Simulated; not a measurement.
The calculation's input:

```
crystal:
  periodic: [false, false, false]
  atoms:
    - {symbol: Si, position_ang: [-0.211500, 0.572568, 0.456953]}
    - {symbol: O, position_ang: [1.452478, -0.667546, 0.302923]}
    - {symbol: C, position_ang: [-0.998670, 0.392102, -1.039548]}
    - {symbol: H, position_ang: [1.212054, -0.980569, -0.587608]}
    - {symbol: H, position_ang: [0.602293, 1.737175, 0.847636]}
    - {symbol: Cl, position_ang: [-0.861801, -0.419604, 2.148341]}
    - {symbol: H, position_ang: [1.428663, -1.424859, 0.903781]}
    - {symbol: H, position_ang: [-0.860595, 1.143345, -1.809307]}
    - {symbol: H, position_ang: [-1.763023, -0.352612, -1.223271]}
basis:
  gaussian: {orbitals: def2-TZVPP}
hamiltonian: {xc: pbe0, dispersion: d4}
output: {orbitals: {seedname: orbitals}}
```

Run with:

```sh
dft run in.yaml --threads 4 --pin off --events-out ev --progress --plain --max-ram 9574MiB
```

The product side of a reaction path; geometry: PBE0-D4/def2-TZVP.

Method: RKS PBE0-D4/def2-TZVPP.

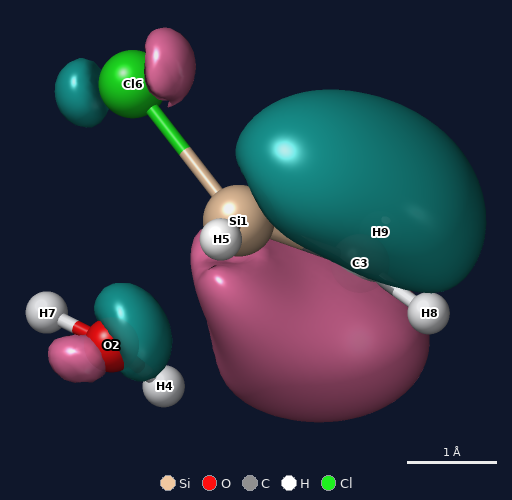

CH3ClSi···H2O. The HOMO at ±0.1 Å⁻³ᐟ² (teal and pink are the two phases), seen at a tilt.

**What is the character of this orbital?**

It lies mainly on C3 (about 55 %) and Si1 (about 25 %). Its energy is −5.60 eV.

Time and hardware: the PBE0-D4/def2-TZVPP run behind this (9 atoms in its input) took 2.1 s of wall time on 4 threads of Arm Neoverse V2. The host was shared, and the program was a development build.
